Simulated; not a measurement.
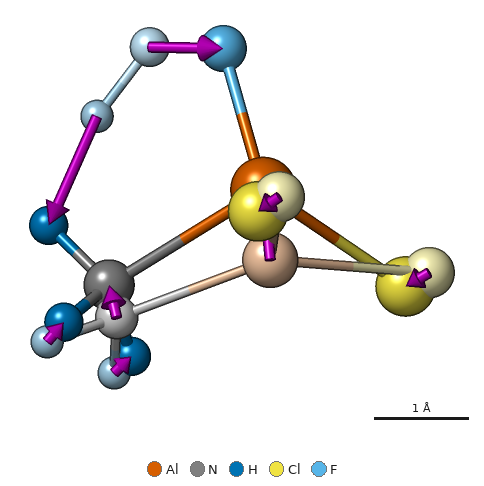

A relaxation of AlNH3Cl2F. The starting structure is drawn faded, the final one solid; purple arrows show the displacements, at their true length. The two geometries are superimposed by the best rigid fit.

A ball-and-stick model, seen at a tilt.

The run was meant to prepare an end point of a later path (reaction) calculation, from a guessed geometry; whether the relaxed structure still is that end point isn't judged here.

Theory: RKS PBE0-D4/def2-SVP. Set-up: no spin polarisation; force threshold 0.03 eV/Å; at most 50 steps.

### Which element moves most?

Hydrogen: up to 1.27 Å, against 0.88 Å for fluorine.

### What did the optimiser do to the structure, and how much energy did it gain?

Over 14 geometry steps the energy falls by 2.412 eV. The largest force component goes from 1.7 to 0.03 eV/Å. The largest move after the best rigid fit is that of an H atom, 1.27 Å. By element the largest moves are H 1.27 Å, F 0.88 Å, Al 0.78 Å, N 0.38 Å, Cl 0.30 Å. Near-neighbour distances that change, for instance: F–H 0.929 → 2.685 Å, H–N 2.248 → 1.022 Å, Al–F 2.878 → 1.673 Å, Al–N 1.865 → 2.009 Å. New bonds form, among them: Al–F (2.88 → 1.67 Å), H–N (2.25 → 1.02 Å). Bonds break, among them: F–H (0.93 → 2.68 Å). Bond angles that change, for instance: N–Al–Cl 119.2° → 101.6°, N–Al–Cl 118.4° → 101.6°, Al–N–H 119.8° → 111.1°. The run took 23 s on 2 threads of Intel(R) Xeon(R) 6975P-C (Granite Rapids), on a shared host, peak memory 0.23 GiB.

Limits of the set-up: the start holds two separate molecules, 2.2 Å apart at their closest, whose relative position is a soft coordinate.
